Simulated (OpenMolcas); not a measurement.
**H2O2 (hydrogen peroxide), step by step**

Aim: a single-point energy (UHF/STO-3G), then a single-point energy (CASSCF(2,2)/STO-3G), then the energy (CASPT2(2,2)/STO-3G), then the energy (SC-NEVPT2(2,2)/STO-3G), then a single-point energy (MRCI(2,2)/STO-3G) of H2O2 (hydrogen peroxide). 

Program for the calculation: OpenMolcas 26.06.

2 further runs of the same task are left out: 2 that didn't finish.

### Step 1. Starting point

H2O2 has 4 atoms, charge 0, and is taken as a singlet. SMILES: `OO`. The O1–O2 distance was set to 2.851 Å, away from the relaxed value. At this shape a bond of the SMILES string is far longer than usual.

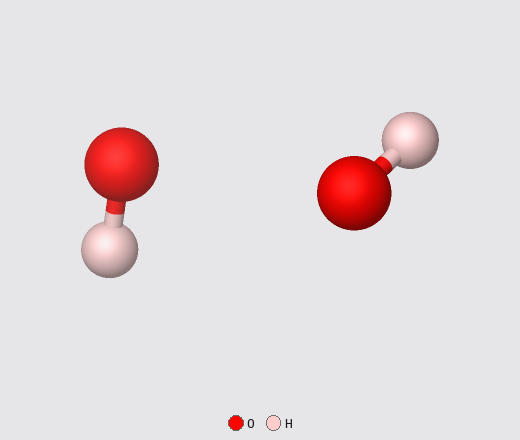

The structure, seen from a chosen angle (oxygen red, hydrogen pink).

### Step 2. A single-point energy at UHF/STO-3G (run 1)

File step1.input:

```
* H2O2 Hartree-Fock
&GATEWAY
BasLib = $CurrDir
Coord
4
angstrom
O       -1.021897      -1.890593      -0.145699
O        0.048300       0.728400       0.206900
H       -0.348697      -2.426493       0.291101
H        0.252100       0.969800      -0.704900
Basis = STO-3G
Group = NoSym
&SEWARD
&SCF
UHF
Scramble = 0.25
PrOrbitals = 1 1
```

The basis set STO-3G is read from a file made from the Basis Set Exchange's data (not shown).

Launch:

```sh
$ export MOLCAS_MEM=1860
$ pymolcas step1.input > step1.log
```

Log:

```text
--- Start Module: gateway ---
[...]
--- Stop Module: gateway /rc=_RC_ALL_IS_WELL_ ---
--- Start Module: seward ---
[...]
      Basis functions           12
--- Stop Module: seward /rc=_RC_ALL_IS_WELL_ ---
--- Start Module: scf ---
[...]
       Convergence after  49 Iterations
[...]
::    Total SCF energy                               -148.7251898230
[...]
      Total spin, S                                     0.6205707249
[...]
      Total electronic charge=   18.000000
      Total            charge=   -0.000000
[...]
      Dipole Moment (debye):
      Origin of the operator (angstrom)=   -0.4608   -0.5898    0.0165
                   X=  1.1729E+00               Y= -3.9386E-01               Z= -6.3524E-01           Total=  1.3908E+00
      Quadrupole Moment (debye*angstrom):
[...]
--- Stop Module: scf /rc=_RC_ALL_IS_WELL_ ---
[...]
```

Wall time 2.4 s (1 thread of Arm Neoverse V1, shared host); peak memory 0.37 GiB.

### Step 3. The energy at CASSCF(2,2)/STO-3G (run 2)

File step2.inp:

```
&GATEWAY
  BasLib = $CurrDir
  Coord
  4
  angstrom
  O       -1.021897      -1.890593      -0.145699
  O        0.048300       0.728400       0.206900
  H       -0.348697      -2.426493       0.291101
  H        0.252100       0.969800      -0.704900
  Basis = STO-3G
  Group = NoSym

&SEWARD

&RASSCF
  FileOrb = $CurrDir/step1.UnaOrb
  Spin = 1
  Nactel = 2 0 0
  Inactive = 8
  Ras2 = 2
  OrbListing = Nothing
```

The basis set STO-3G is read from a file made from the Basis Set Exchange's data (not shown).

Launch:

```sh
$ export MOLCAS_MEM=1860
$ pymolcas step2.inp > step2.log
```

Log:

```text
--- Start Module: gateway ---
[...]
--- Stop Module: gateway /rc=_RC_ALL_IS_WELL_ ---
--- Start Module: seward ---
[...]
      Basis functions           12
--- Stop Module: seward /rc=_RC_ALL_IS_WELL_ ---
--- Start Module: rasscf ---
[...]
      Number of active orbitals                  2
[...]
      Spin quantum number                      0.0
[...]
      Active orbitals                            2
[...]
      Number of CSFs                             3
[...]
      Number of root(s) required                 1
[...]
      Convergence after 14 iterations
[...]
      printout of CI-coefficients larger than  0.05 for root  1
      energy=    -148.723204
      conf/sym  11     Coeff  Weight
             1  20  -0.72614 0.52728
             3  02   0.68754 0.47272
      Natural orbitals and occupation numbers for root  1
      sym 1:   1.054566   0.945434
      ************************************************************************************************************************
      *                                                    Final results                                                     *
[...]
::    RASSCF root number  1 Total energy:   -148.72320414
[...]
      Total electronic charge=   18.000000
      Total            charge=   -0.000000
[...]
      Dipole Moment (debye):
      Origin of the operator (angstrom)=   -0.4608   -0.5898    0.0165
                   X=  1.1717E+00               Y= -3.9347E-01               Z= -6.3460E-01           Total=  1.3894E+00
      Quadrupole Moment (debye*angstrom):
[...]
--- Stop Module: rasscf /rc=_RC_ALL_IS_WELL_ ---
[...]
```

It took 1.8 s on 1 thread of Arm Neoverse V1, shared host; peak memory 0.37 GiB.

### Step 4. The energy at CASPT2(2,2)/STO-3G (run 3)

File step3.inp:

```
* H2O2 CASPT2
&GATEWAY
BASLIB
$CurrDir
COORD
4
angstrom
O       -1.021897      -1.890593      -0.145699
O        0.048300       0.728400       0.206900
H       -0.348697      -2.426493       0.291101
H        0.252100       0.969800      -0.704900
BASIS
STO-3G
GROUP
NoSym
&SEWARD
&RASSCF
FILEORB
$CurrDir/step2.RasOrb
SPIN
1
NACTEL
2 0 0
INACTIVE
8
RAS2
2
ORBLISTING
Nothing
&CASPT2
IMAGINARY
0.1
FROZEN
2
```

The basis set STO-3G is read from a file made from the Basis Set Exchange's data (not shown).

Launch:

```sh
$ export MOLCAS_MEM=1860
$ pymolcas step3.inp > step3.log
```

Log:

```text
--- Start Module: gateway ---
[...]
--- Stop Module: gateway /rc=_RC_ALL_IS_WELL_ ---
[...]
      Basis functions           12
[...]
--- Start Module: rasscf ---
[...]
      Number of active orbitals                  2
[...]
      Spin quantum number                      0.0
[...]
      Active orbitals                            2
[...]
      Number of CSFs                             3
[...]
      Number of root(s) required                 1
[...]
      Convergence after  4 iterations
[...]
      printout of CI-coefficients larger than  0.05 for root  1
      energy=    -148.723204
      conf/sym  11     Coeff  Weight
             1  20  -0.72614 0.52728
             3  02   0.68754 0.47272
      Natural orbitals and occupation numbers for root  1
      sym 1:   1.054566   0.945434
      ************************************************************************************************************************
      *                                                    Final results                                                     *
[...]
::    RASSCF root number  1 Total energy:   -148.72320414
[...]
      Total electronic charge=   18.000000
      Total            charge=   -0.000000
[...]
      Dipole Moment (debye):
      Origin of the operator (angstrom)=   -0.4608   -0.5898    0.0165
                   X=  1.1717E+00               Y= -3.9347E-01               Z= -6.3460E-01           Total=  1.3894E+00
      Quadrupole Moment (debye*angstrom):
[...]
--- Stop Module: rasscf /rc=_RC_ALL_IS_WELL_ ---
--- Start Module: caspt2 ---
[...]
      E2 (Variational):          -0.0331651123
      Total energy:            -148.7563692522
[...]
      Reference weight:           0.98700
[...]
::    CASPT2 Root  1     Total energy:   -148.75636925
[...]
--- Stop Module: caspt2 /rc=_RC_ALL_IS_WELL_ ---
[...]
```

It took 1.7 s on 1 thread of Arm Neoverse V1, shared host; peak memory 0.37 GiB.

### Step 5. A single-point energy at SC-NEVPT2(2,2)/STO-3G (run 4)

File step4.inp:

```
>>> EXPORT MOLCAS_PRINT=2

&GATEWAY
 BasLib
 $CurrDir
 Coord
 4
 angstrom
 O       -1.021897      -1.890593      -0.145699
 O        0.048300       0.728400       0.206900
 H       -0.348697      -2.426493       0.291101
 H        0.252100       0.969800      -0.704900
 Basis
 STO-3G
 Group
 NoSym

&SEWARD

&RASSCF
 FileOrb
 $CurrDir/step2.RasOrb
 Spin
 1
 Nactel
 2 0 0
 Inactive
 8
 Ras2
 2
 OrbListing
 Nothing

&CASPT2
 SC-NEVPT2
 Frozen
 2
```

The basis set STO-3G is read from a file made from the Basis Set Exchange's data (not shown).

Launch:

```sh
$ export MOLCAS_MEM=1860
$ pymolcas step4.inp > step4.log
```

Log:

```text
--- Start Module: gateway ---
[...]
--- Stop Module: gateway /rc=_RC_ALL_IS_WELL_ ---
[...]
      Basis functions           12
[...]
--- Start Module: rasscf ---
[...]
      Number of active orbitals                  2
[...]
      Spin quantum number                      0.0
[...]
      Active orbitals                            2
[...]
      Number of CSFs                             3
[...]
      Number of root(s) required                 1
[...]
      Convergence after  4 iterations
[...]
      printout of CI-coefficients larger than  0.05 for root  1
      energy=    -148.723204
      conf/sym  11     Coeff  Weight
             1  20  -0.72614 0.52728
             3  02   0.68754 0.47272
      Natural orbitals and occupation numbers for root  1
      sym 1:   1.054566   0.945434
      ************************************************************************************************************************
      *                                                    Final results                                                     *
[...]
::    RASSCF root number  1 Total energy:   -148.72320414
[...]
      Total electronic charge=   18.000000
      Total            charge=   -0.000000
[...]
      Dipole Moment (debye):
      Origin of the operator (angstrom)=   -0.4608   -0.5898    0.0165
                   X=  1.1717E+00               Y= -3.9347E-01               Z= -6.3460E-01           Total=  1.3894E+00
      Quadrupole Moment (debye*angstrom):
[...]
--- Stop Module: rasscf /rc=_RC_ALL_IS_WELL_ ---
--- Start Module: caspt2 ---
[...]
      E2 (Variational):          -0.0334117750
[...]
      E2 (Variational):          -0.0334031886
      Total energy:            -148.7566073285
[...]
      Reference weight:           0.98672
[...]
::    SC-NEVPT2 Root  1     Total energy:   -148.75660733
[...]
--- Stop Module: caspt2 /rc=_RC_ALL_IS_WELL_ ---
[...]
```

It took 1.6 s on 1 thread of Arm Neoverse V1, shared host; peak memory 0.37 GiB.

### Step 6. The energy at MRCI(2,2)/STO-3G (run 5)

File step5.inp:

```
&GATEWAY
BasLib=$CurrDir
Coord
4
angstrom
O       -1.021897      -1.890593      -0.145699
O        0.048300       0.728400       0.206900
H       -0.348697      -2.426493       0.291101
H        0.252100       0.969800      -0.704900
Basis=STO-3G
Group=NoSym
&SEWARD
&RASSCF
FileOrb=$CurrDir/step2.RasOrb
Spin=1
Nactel=2 0 0
Inactive=8
Ras2=2
OrbListing=Nothing
&MOTRA
LumOrb
Frozen=2
&GUGA
Electrons=14
Spin=1
Inactive=6
Active=2
CIAll=1
&MRCI
SDCI
```

The basis set STO-3G is read from a file made from the Basis Set Exchange's data (not shown).

Launch:

```sh
$ export MOLCAS_MEM=1860
$ pymolcas step5.inp > step5.log
```

Log:

```text
--- Start Module: gateway ---
[...]
--- Stop Module: gateway /rc=_RC_ALL_IS_WELL_ ---
[...]
      Basis functions           12
[...]
      Number of active orbitals                  2
[...]
      Spin quantum number                      0.0
[...]
      Active orbitals                            2
[...]
      Number of CSFs                             3
[...]
      Number of root(s) required                 1
[...]
      Convergence after  4 iterations
[...]
      printout of CI-coefficients larger than  0.05 for root  1
      energy=    -148.723204
      conf/sym  11     Coeff  Weight
             1  20  -0.72614 0.52728
             3  02   0.68754 0.47272
      Natural orbitals and occupation numbers for root  1
      sym 1:   1.054566   0.945434
      ************************************************************************************************************************
      *                                                    Final results                                                     *
[...]
::    RASSCF root number  1 Total energy:   -148.72320414
[...]
      Dipole Moment (debye):
      Origin of the operator (angstrom)=   -0.4608   -0.5898    0.0165
                   X=  1.1717E+00               Y= -3.9347E-01               Z= -6.3460E-01           Total=  1.3894E+00
      Quadrupole Moment (debye*angstrom):
[...]
--- Start Module: guga ---
[...]
--- Stop Module: guga /rc=_RC_ALL_IS_WELL_ ---
[...]
       (But an ACPF correction will be computed)
       USE THE DEFAULT ACPF G-VALUE GFAC=  0.14285714285714285
[...]
                      CI ENERGY:  -148.77298903
[...]
                ACPF CORRECTION:    -0.00133225
[...]
      Total electronic charge=   18.000000
      Total            charge=   -0.000000
[...]
     ACPF CORRECTION:     -0.00133225
[...]
  CI State   1     Total energy:   -148.77298903     QDav:     -0.00156126     QACPF:     -0.00133225
[...]
```

It took 1.8 s on 1 thread of Arm Neoverse V1, shared host; peak memory 0.37 GiB.

### Step 7. Outcome

| quantity | value |
| --- | --- |
| run 1, UHF/STO-3G: total energy | -148.72519 Eh |
| run 1, UHF/STO-3G: dipole moment | 1.39 D |
| run 1, UHF/STO-3G: HOMO energy | -10.19 eV |
| run 1, UHF/STO-3G: LUMO energy | 9.90 eV |
| run 1, UHF/STO-3G: HOMO–LUMO gap | 20.09 eV |
| run 1, UHF/STO-3G: ⟨S²⟩ | 1.006 |
| run 2, CASSCF(2,2)/STO-3G: total energy | -148.72320 Eh |
| run 2, CASSCF(2,2)/STO-3G: dipole moment (CASSCF density) | 1.39 D |
| run 3, CASPT2(2,2)/STO-3G: total energy | -148.75637 Eh |
| run 3, CASPT2(2,2)/STO-3G: dipole moment (CASSCF density) | 1.39 D |
| run 4, SC-NEVPT2(2,2)/STO-3G: total energy | -148.75661 Eh |
| run 4, SC-NEVPT2(2,2)/STO-3G: dipole moment (CASSCF density) | 1.39 D |
| run 5, MRCI(2,2)/STO-3G: total energy | -148.77299 Eh |
| run 5, MRCI(2,2)/STO-3G: dipole moment (CASSCF density) | 1.39 D |

In words: ⟨S²⟩ (run 1, UHF/STO-3G) is 1.01 where a pure singlet has 0.00: the reference is spin-contaminated. Mulliken charges (run 2, CASSCF(2,2)/STO-3G) run from -0.17 on O1 to +0.17 on H3; they depend strongly on the basis. Mulliken charges (run 5, MRCI(2,2)/STO-3G) of the CASSCF density run from -0.17 on O1 to +0.17 on H3; they depend strongly on the basis.
